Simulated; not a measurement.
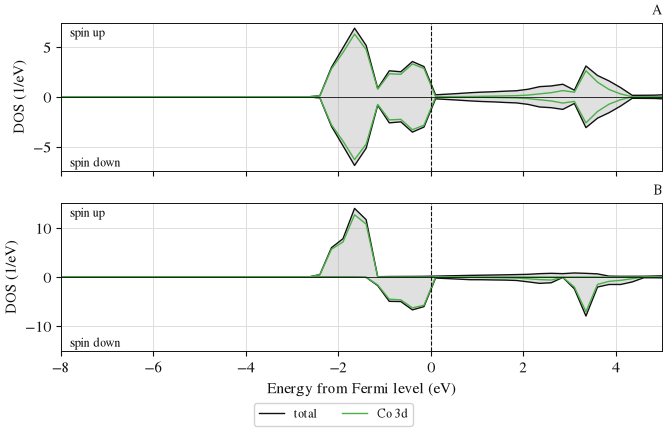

Spin-resolved densities of states of CoHF$_{2}$, space group P6_3/mmc (No. 194), 8 atoms in the cell, a structure borrowed from another compound, in two magnetic states on the same cell (spin down negative; each from its own Fermi level). DFT with r2SCAN, PAW plane waves, spin-polarised, 9×9×3 k mesh, 500 eV cutoff, Fermi-Dirac smearing of 0.1 eV.

Q: Which panel is which state: antiferromagnetic and ferromagnetic?

A: A is antiferromagnetic (net moment 0.0 μB, local moments 4.3 μB in all, metal); B is ferromagnetic (net moment 4.3 μB, local moments 4.4 μB in all, metal). Unequal spin channels mark a net moment; equal ones mean that moments cancel or are absent.

Q: Which of these states is lowest in energy?

A: The two lowest lie within 1 meV an atom, the antiferromagnetic one lower, which is too close to call at this level.

The structure was built from a prototype or by substitution, so it need not be a known phase.

Time and hardware: of two timed runs behind this (inputs of 8 atoms), the shorter took 99 s of wall time and the longer 1.9 min, on one thread (processor not recorded). The program was a development build.
